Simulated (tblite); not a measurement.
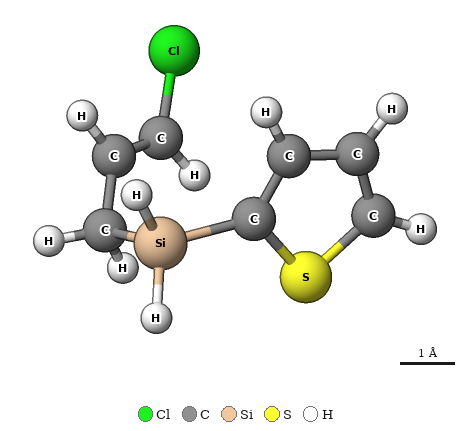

Figure 1. The input geometry (ball-and-stick view, seen at a tilt).

## C₇H₉ClSSi: frequency calculation

System: C₇H₉ClSSi.
Method: GFN2-xTB harmonic vibrations, gas phase (tblite 0.8.0).

It belongs to a series of runs on one base structure; here: H on Si replaced by 2-thienyl.

## Input file
```
{"job": {"kind": "ir", "xc": "GFN2-xTB", "basis": "xTB"}, "charge": 0, "multiplicity": 1}
Cl    -1.998845     2.442344    -1.502827
C     -1.572354     0.778405    -1.359981
C     -2.119111    -0.025233    -0.462686
C     -1.706909    -1.439901    -0.278389
Si    -0.409031    -1.540037     1.135011
C      0.967578    -0.375463     0.629182
C      1.183866     0.916950     1.010643
C      2.257449     1.538772     0.339562
C      2.853705     0.711821    -0.556655
S      2.114046    -0.836826    -0.591951
H     -0.819099     0.465702    -2.066015
H     -2.864125     0.357048     0.220148
H     -2.572450    -2.054987    -0.039940
H     -1.261672    -1.823901    -1.195964
H     -0.982656    -1.065735     2.396370
H      0.082064    -2.915289     1.248205
H      0.584524     1.409086     1.755991
H      2.567559     2.553747     0.513916
H      3.685657     0.912747    -1.202083
```

The first line tells a small driver script what to run in tblite; the rest is the geometry in Å.

Command:
```bash
OMP_NUM_THREADS=1 python <driver script> task.json out
```

## The program's output
```
mode    cm-1     km/mol
  1     -10.7      0.46
  2      22.8      0.55
  3      52.1      0.22
  4      88.0      0.06
  5     129.6      0.41
  6     173.0      0.22
  7     201.9      3.39
  8     252.1      0.47
  9     301.2      5.82
 10     400.8      2.46
 11     402.1     14.07
 12     427.2      3.11
 13     489.1     69.56
 14     532.9      1.47
 15     562.8      0.51
 16     634.4     32.36
 17     661.5     66.11
 18     689.1     82.78
 19     734.0     18.10
 20     743.4     15.79
 21     743.8      7.95
 22     753.7    252.08
 23     767.2    147.65
 24     817.1      3.26
 25     839.3     89.60
 26     848.8     12.72
 27     851.4      0.07
 28     983.9     27.27
 29     993.3     54.17
 30    1050.8     23.44
 31    1075.4      0.64
 32    1099.6      9.46
 33    1132.5     41.56
 34    1183.6      5.11
 35    1184.2     29.09
 36    1221.2     45.99
 37    1272.0      1.11
 38    1327.7      1.97
 39    1440.7     27.96
 40    1459.0      4.97
 41    1540.3     19.99
 42    1673.4      1.58
 43    2253.3    392.95
 44    2257.3    189.19
 45    2992.7     27.30
 46    3003.9     25.31
 47    3074.8      0.13
 48    3083.8     33.92
 49    3120.3     14.02
 50    3129.9     26.62
 51    3162.0      9.18
```

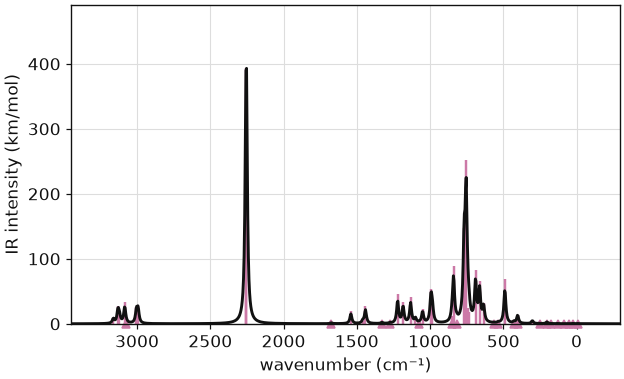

Figure 2. Harmonic infrared spectrum, unscaled: sticks (degenerate modes added up, dark ones marked on the axis) with a Lorentzian envelope of 16 cm⁻¹ full width, scaled to the tallest stick; imaginary modes are drawn at negative wavenumbers. 51 modes from 11i to 3162 cm⁻¹, 1 imaginary beyond 8i (11i cm⁻¹): not a clean minimum; so soft a mode can be a shallow saddle, an incomplete relaxation or noise of the force constants. The strongest line is at 2253 cm⁻¹ (393 km/mol).

## Key numbers

- outcome: converged
- total energy: −790.4879 eV
- zero-point energy: 82.6800 kcal/mol
- hardware: 1 CPU thread, shared host
- wall time: 1.5 s
- peak memory: 0.18 GiB

Hardware used: one thread of Intel Xeon at 2.6 GHz. The machine was shared with other jobs.
